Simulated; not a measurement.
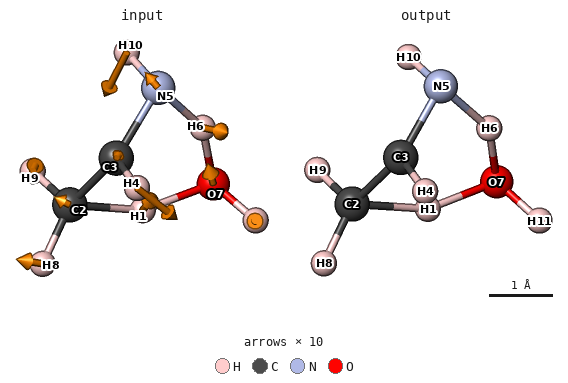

The structure of C2H7NO before (left) and after (right) a constrained relaxation, at one scale. The orange arrows give the displacements, 10 times their true length.

The picture is a ball-and-stick view, seen at a tilt.

The reaction that was planned forms N5–H6, H1–O7 and breaks H1–C2, H6–O7 (atoms numbered from 1 in input order).

Computed with RKS PBE0-D4/def2-SVP.

The input:
```yaml
crystal:
  periodic: [false, false, false]
  atoms:
    - {symbol: H, position_ang: [-0.249400, 0.408200, 0.865000]}
    - {symbol: C, position_ang: [0.133700, 1.158200, -0.250800]}
    - {symbol: C, position_ang: [0.629400, -0.023500, -0.809000]}
    - {symbol: H, position_ang: [1.702700, -0.196900, -0.819100]}
    - {symbol: N, position_ang: [-0.108600, -1.126200, -0.977300]}
    - {symbol: H, position_ang: [-0.421000, -1.172800, 0.329000]}
    - {symbol: O, position_ang: [-0.651100, -0.648500, 1.472900]}
    - {symbol: H, position_ang: [0.816600, 1.971900, -0.064800]}
    - {symbol: H, position_ang: [-0.865100, 1.474500, -0.524000]}
    - {symbol: H, position_ang: [-1.071000, -0.905700, -1.240100]}
    - {symbol: H, position_ang: [0.083800, -0.939100, 2.018200]}
basis:
  gaussian: {orbitals: def2-SVP}
hamiltonian: {xc: pbe0, dispersion: d4}
relax: {f_tol: 0.08, max_steps: 120, escape_saddle: false, constraints: [{distance: [4, 5]}, {distance: [0, 6]}, {distance: [0, 1]}, {distance: [5, 6]}]}
```

> Summarise the run.

The optimiser took 4 steps. The atom that moves furthest after the best rigid fit is H10 (0.10 Å). By element the largest moves are H 0.10 Å, O 0.04 Å, N 0.03 Å, C 0.03 Å. Near-neighbour distances that change, for instance: C3–H4 1.087 → 1.105 Å, C2–H9 1.083 → 1.099 Å, C2–H8 1.078 → 1.095 Å, N5–H10 1.022 → 1.028 Å. Among the angles between lasting bonds that change: H1–C2–C3 87.8° → 83.1°, C3–N5–H10 112.0° → 108.1°, N5–H6–O7 153.7° → 150.1°.

Run time: the PBE0-D4/def2-SVP run behind this (11 atoms in its input) took 6 s of wall time on 4 threads (processor not recorded). The program was a development build.
